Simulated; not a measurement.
# Hf3N2: single-point calculation

The run: single-point calculation of Hf3N2 (10 atoms in the cell). Method and program: DFT PBE, scalar-relativistic, plane waves, PAW, no spin polarisation.

The structure was made by a generator, so it may or may not be a known phase. Figures and captions count atoms from 1; the log counts them from 0 in places.

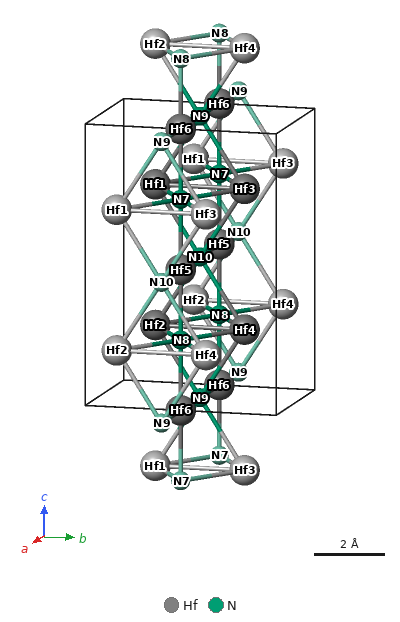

Fig. 1: The structure (ball-and-stick view of the cell of the calculation, seen slightly off an axis; neighbours outside the cell are drawn fainter; atoms are numbered from 1 in the order of the input). An atom can appear more than once, as a periodic image.

## Input
```yaml
crystal:
  lattice:
    - [-4.1254864263, 0.0, 0.0]
    - [0.0, 0.0, -5.7145079526]
    - [0.0, -8.2509728525, 0.0]
  atoms:
    - { symbol: Hf, position: [0.5, 0.2664536206, 0.75] }
    - { symbol: Hf, position: [0.5, 0.2664536206, 0.25] }
    - { symbol: Hf, position: [0.5, 0.7335463794, 0.75] }
    - { symbol: Hf, position: [0.5, 0.7335463794, 0.25] }
    - { symbol: Hf, position: [1.0, 0.5, 0.5] }
    - { symbol: Hf, position: [1.0, 0.5, 1.0] }
    - { symbol: "N", position: [1.0, 0.5, 0.75] }
    - { symbol: "N", position: [1.0, 0.5, 0.25] }
    - { symbol: "N", position: [0.5, 0.5, 1.0] }
    - { symbol: "N", position: [0.5, 0.5, 0.5] }
basis:
  ecutwfc: 420
kpoints:
  mp_grid: { grid: [6, 4, 4] }
hamiltonian:
  xc: pbe
scf:
  occupations: { method: gaussian, width: 0.2 }
  lower_state_search: "off"
output:
  forces: true
  stress: true
  eigenvalues: true
```

Hardware: 1 thread of Arm Neoverse V1, 24 GiB of memory available, shared host.

Launch command:
```bash
dft run input.yaml --threads 1 --pin off --max-ram 2560MiB --backend cpu --events-out ev --progress --plain --runs-dir out
```

## The program's output
```
Engine: dft, aarch64-unknown-linux-gnu
Pseudopotentials: kind: paw
Pseudopotential: Hf, paw, valence charge 26, recommended cutoff 420 eV (normal), Hf.paw
Pseudopotential: N, paw, valence charge 5, recommended cutoff 420 eV (normal), N.paw
Functional definition: PBE
  parameter kappa = 0.804
  parameter beta = 0.06672455060314922
  exchange = pbe_x(kappa = kappa, mu = beta*pi^2/3)
  correlation = pbe_c(beta = beta)
Crystal: 10 atoms, lattice volume = 194.518 Å³
Basis set: ecut = 420 eV, 3813 PW (Γ), exchange–correlation on 60×80×120 points (8 copies of the dense FFT grid, shifted against one another)
Bands: 106, of which v1, the nominal top of the filled ones, is band 88 counted from 1 (87 counted from 0)
Symmetry: 16 space group operations
Space group: P4/mmm (ITA 123), of the structure as read, at distance tolerance 5.8e-5 Å
k-points: 36 of 96
Non-local potential: Hf, projectors of the file, l = 0: 3, l = 1: 2, l = 2: 2, l = 3: 3
Non-local potential: N, projectors of the file, l = 0: 2, l = 1: 2, l = 2: 1
PAW form: soft (Blöchl's): semilocal exchange-correlation on the pseudo side does not see the compensation charge
PAW one-centre angular grid: Hf, 590 points (default); XC on 64 Gauss nodes
PAW one-centre angular grid: N, 110 points (default); XC on 64 Gauss nodes
Initial density: superposition of atomic densities (neutral atoms: chi_scale 0, normalization atom), corrected by the library's trained network
Initial wavefunctions: pseudopotential atomic-orbital guess
Functional: x = pbe(κ = 0.804, μ = 0.2195149727645171), c = pbe(β = 0.06672455060314922)
SCF iter   1: F=—  HF=-95867.073696 eV  |F-HF|=—  |Δ(HF+E_count)|=         —  Δρ=7.88e-3  dr2=1.54e-1  ethr=1.77e-3  ⟨swp⟩=4.2  Hψ=11672  notcnv=0
preconditioner: auto → LDOS  [metal: Δε(μ)=0.019 eV  Ē_g=17.022 eV  σ=0.200 eV  W_gap=0.05  n_scr=64 (ndim 8)  ℏωp=34.1 eV  f_vac=0.074  D(μ)=8.76/eV (n_scr^D=76)  β→1.0]
SCF iter   2: F=—  HF=-95867.058112 eV  |F-HF|=—  |Δ(HF+E_count)|=   1.56e-2  Δρ=4.17e-3  dr2=3.87e-2  ethr=8.75e-5  ⟨swp⟩=2.0  Hψ=6805  notcnv=0  defer=1
SCF iter   3: F=—  HF=-95867.050999 eV  |F-HF|=—  |Δ(HF+E_count)|=   7.11e-3  Δρ=1.13e-3  dr2=2.65e-3  ethr=2.20e-5  ⟨swp⟩=2.0  Hψ=6124  notcnv=0  defer=1
SCF iter   4: F=—  HF=-95867.050834 eV  |F-HF|=—  |Δ(HF+E_count)|=   1.64e-4  Δρ=4.00e-4  dr2=4.60e-4  ethr=1.51e-6  ⟨swp⟩=2.0  Hψ=6728  notcnv=0  defer=1
SCF iter   5: F=—  HF=-95867.050667 eV  |F-HF|=—  |Δ(HF+E_count)|=   1.67e-4  Δρ=1.63e-4  dr2=5.49e-5  ethr=2.62e-7  ⟨swp⟩=2.0  Hψ=6745  notcnv=0  defer=1
SCF iter   6: F=—  HF=-95867.050987 eV  |F-HF|=—  |Δ(HF+E_count)|=   3.20e-4  Δρ=5.43e-5  dr2=7.40e-6  ethr=3.12e-8  ⟨swp⟩=2.0  Hψ=6161  notcnv=0  defer=1
SCF iter   7: F=—  HF=-95867.050989 eV  |F-HF|=—  |Δ(HF+E_count)|=   2.21e-6  Δρ=1.70e-5  dr2=5.69e-7  ethr=4.21e-9  ⟨swp⟩=2.0  Hψ=6430  notcnv=0  defer=1
SCF iter   8: F=-95867.050990 eV  HF=-95867.050990 eV  |F-HF|=9.02e-10  |Δ(HF+E_count)|=   2.51e-7  Δρ=7.13e-6  dr2=8.76e-8  ethr=5.68e-11  ⟨swp⟩=10.7  Hψ=20031  notcnv=0
SCF 1 converged in 8 iterations: F = -95867.050990 eV  dr2 = 8.76e-8
  greatest PAW one-centre occupation: 0.998 electrons in one spin orbital (limit 2), on the Hf atom at site 5 (counted from 0), in its partial waves of l = 0
```

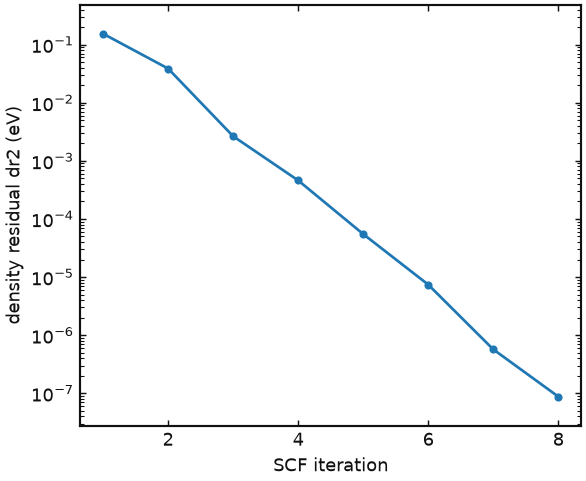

Fig. 2: Convergence of the self-consistent field: density residual dr2 against the SCF iteration. The residual falls at every step.

```
SCF converged after 8 iterations
Free energy (F): -95867.050990 eV
Harris-Foulkes:  -95867.050990 eV  (|F-HF|=9.02e-10)
Internal energy: -95866.869792 eV  (E = F + TS)
E sigma→0 (E₀):  -95866.960391 eV
Entropy (-TS):   -0.181198 eV (-18.120 meV/atom)
Fermi energy:    14.791251 eV
--- Per-component energies (eV) ---
  E_band       = -566.484950
  E_kinetic    = 3061.064251
  E_local      = -41426.007663  (includes V_loc(G=0)·N_el)
  E_nonlocal   = -7282.771192
  E_hartree    = 19255.501310
  E_xc         = -2035.710742
  E_vxc        = -1896.674344  (∫ρ·V_xc dr)
  E_paw        = -42071.957408  (= ΣΔE_a)
  E_vpaw       = 8466.908662  (= ΣTr[D̂ρ^β])
  E_aug_tail   = 0.000372  (compensation charges beyond the density's cutoff)
  E_ewald      = -25366.988719
  E_smearing   = -0.181198  (= −TS)
  E_closure    = 0.000000  (closes the sum)
  Σ components = -95867.050990   (vs F -95867.050990, Δ=0.00e0)
--- Forces (eV/Å), atoms counted from 1 ---
  atom   1  Hf    -0.00000000     0.00000000     0.02993791
  atom   2  Hf    -0.00000000     0.00000000     0.02993791
  atom   3  Hf    -0.00000000     0.00000000    -0.02993791
  atom   4  Hf    -0.00000000     0.00000000    -0.02993791
  atom   5  Hf     0.00000000     0.00000000     0.00000000
  atom   6  Hf     0.00000000    -0.00000000     0.00000000
  atom   7  N      0.00000000     0.00000000     0.00000000
  atom   8  N      0.00000000     0.00000000     0.00000000
  atom   9  N      0.00000000    -0.00000000     0.00000000
  atom  10  N      0.00000000     0.00000000    -0.00000000
  max |Σ_I F_I| component: 1.21e-17 eV/Å
--- Stress (GPa, compression-positive) ---
       -0.022630       0.000000       0.000000
        0.000000      -0.124756       0.000000
       -0.000000       0.000000      -0.097647
  P = ⅓ Tr σ = -0.0817 GPa (-0.817 kbar)
--- Band table (eV; the first three rows and the last of 36) ---
  k-point 0: bands = ["-48.1388", "-48.1378", "-48.0398", "-48.0394", "-46.8959", "-46.8958", "-17.3711", "-17.3499", "-16.8873", "-16.8830", "-16.8824", "-16.8432", "-16.7335", "-16.6820", "-16.6813", "-16.6799", "-16.1125", "-16.1024", "-15.9010", "-15.8242", "-15.7878", "-15.7851", "-15.7388", "-15.7136", "-1.3629", "-0.7723", "-0.5327", "0.2606", "1.9020", "1.9070", "1.9071", "1.9076", "1.9099", "1.9209", "1.9267", "1.9274", "1.9289", "1.9319", "1.9387", "1.9405", "1.9405", "1.9436", "1.9440", "1.9441", "1.9465", "1.9512", "1.9547", "1.9550", "1.9569", "1.9755", "1.9930", "1.9944", "1.9948", "1.9948", "2.0190", "2.0210", "3.1744", "3.1761", "3.1763", "3.1801", "3.1886", "3.2156", "3.2185", "3.2293", "3.2308", "3.2325", "3.2444", "3.2445", "3.2680", "3.3647", "8.6014", "8.6896", "9.0390", "9.3009", "9.3017", "9.3204", "9.3763", "10.4611", "11.0108", "11.3618", "11.8192", "12.6514", "12.8029", "12.9220", "12.9239", "13.1066", "13.6289", "14.2856", "14.5423", "15.9384", "15.9389", "16.0301", "16.2176", "16.4775", "16.8537", "16.8853", "16.9549", "16.9557", "16.9974", "18.0535", "18.3084", "18.4927", "18.6296", "18.9610", "19.0818", "19.0819"]
  k-point 1: bands = ["-48.1386", "-48.1379", "-48.0398", "-48.0395", "-46.8959", "-46.8958", "-17.3679", "-17.3529", "-16.8867", "-16.8832", "-16.8773", "-16.8492", "-16.7261", "-16.6892", "-16.6817", "-16.6802", "-16.1109", "-16.1038", "-15.8846", "-15.8183", "-15.8046", "-15.7907", "-15.7350", "-15.7172", "-1.2533", "-0.8339", "-0.4603", "0.0950", "1.9033", "1.9070", "1.9070", "1.9071", "1.9119", "1.9202", "1.9268", "1.9273", "1.9293", "1.9314", "1.9387", "1.9396", "1.9410", "1.9426", "1.9432", "1.9433", "1.9444", "1.9461", "1.9548", "1.9549", "1.9660", "1.9753", "1.9932", "1.9944", "1.9945", "1.9948", "2.0193", "2.0207", "3.1761", "3.1763", "3.1816", "3.1836", "3.1876", "3.2160", "3.2177", "3.2295", "3.2297", "3.2306", "3.2477", "3.2484", "3.2644", "3.3257", "8.7716", "8.8135", "9.1136", "9.1922", "9.2039", "9.3363", "9.6710", "10.4389", "10.8505", "11.5441", "11.8877", "12.3348", "12.5061", "12.6853", "12.7559", "12.9310", "14.2913", "14.4224", "14.7372", "15.4331", "16.0851", "16.1487", "16.2273", "16.4781", "16.6197", "16.8846", "16.9510", "16.9795", "17.5123", "18.0509", "18.0545", "18.1645", "18.3839", "18.8730", "19.1149", "19.1165"]
  k-point 2: bands = ["-48.1383", "-48.1383", "-48.0396", "-48.0396", "-46.8958", "-46.8958", "-17.3604", "-17.3604", "-16.8851", "-16.8851", "-16.8634", "-16.8634", "-16.7079", "-16.7079", "-16.6810", "-16.6810", "-16.1072", "-16.1072", "-15.8448", "-15.8448", "-15.8043", "-15.8043", "-15.7260", "-15.7260", "-1.0171", "-1.0171", "-0.2313", "-0.2313", "1.9055", "1.9055", "1.9070", "1.9070", "1.9169", "1.9169", "1.9271", "1.9271", "1.9303", "1.9303", "1.9376", "1.9376", "1.9415", "1.9415", "1.9421", "1.9421", "1.9453", "1.9453", "1.9549", "1.9549", "1.9729", "1.9729", "1.9938", "1.9938", "1.9946", "1.9946", "2.0200", "2.0200", "3.1762", "3.1762", "3.1848", "3.1848", "3.2042", "3.2042", "3.2234", "3.2234", "3.2300", "3.2300", "3.2559", "3.2559", "3.2698", "3.2698", "8.9798", "8.9798", "9.0118", "9.0118", "9.2697", "9.2697", "10.5553", "10.5553", "10.7525", "10.7525", "12.1057", "12.1057", "12.3372", "12.3372", "12.7676", "12.7676", "14.8212", "14.8212", "15.3018", "15.3018", "15.4099", "15.4099", "16.7023", "16.7023", "16.7748", "16.7748", "16.9539", "16.9539", "17.8300", "17.8300", "17.9577", "17.9577", "18.3956", "18.3956", "19.2054", "19.2054"]
  k-point 35: bands = ["-48.1218", "-48.1218", "-48.0552", "-48.0552", "-46.8956", "-46.8956", "-17.1010", "-17.1010", "-16.9039", "-16.9039", "-16.8779", "-16.8779", "-16.7518", "-16.7518", "-16.7235", "-16.7235", "-16.4000", "-16.4000", "-15.8517", "-15.8517", "-15.8237", "-15.8237", "-15.7254", "-15.7254", "-0.2036", "-0.2036", "0.3699", "0.3699", "1.9121", "1.9121", "1.9230", "1.9230", "1.9235", "1.9235", "1.9284", "1.9284", "1.9290", "1.9290", "1.9328", "1.9328", "1.9382", "1.9382", "1.9425", "1.9425", "1.9492", "1.9492", "1.9649", "1.9649", "1.9741", "1.9741", "1.9747", "1.9747", "1.9753", "1.9753", "1.9872", "1.9872", "3.1931", "3.1931", "3.2087", "3.2087", "3.2251", "3.2251", "3.2293", "3.2293", "3.2374", "3.2374", "3.2957", "3.2957", "3.3873", "3.3873", "7.8223", "7.8223", "8.3999", "8.3999", "9.3754", "9.3754", "10.2220", "10.2220", "10.4161", "10.4161", "10.7880", "10.7880", "13.8618", "13.8618", "14.4182", "14.4182", "14.7845", "14.7845", "14.7938", "14.7938", "15.4298", "15.4298", "15.8984", "15.8984", "16.7212", "16.7212", "16.8876", "16.8876", "17.4928", "17.4928", "17.8356", "17.8356", "18.2830", "18.2830", "18.2930", "18.2930"]
```

## Key numbers

```csv
quantity,value
outcome,converged
space group (tolerance 0.01 Å),P4/mmm (123)
electrons treated,176
free energy,−95867.0510 eV
Fermi energy,14.791 eV
gap on the k-point mesh,none (metallic)
pressure,−0.08 GPa
largest force (length of the vector),0.030 eV/Å
wall time,50 s
peak memory,0.75 GiB
```

Spin–orbit coupling is left out, which matters for Hf.
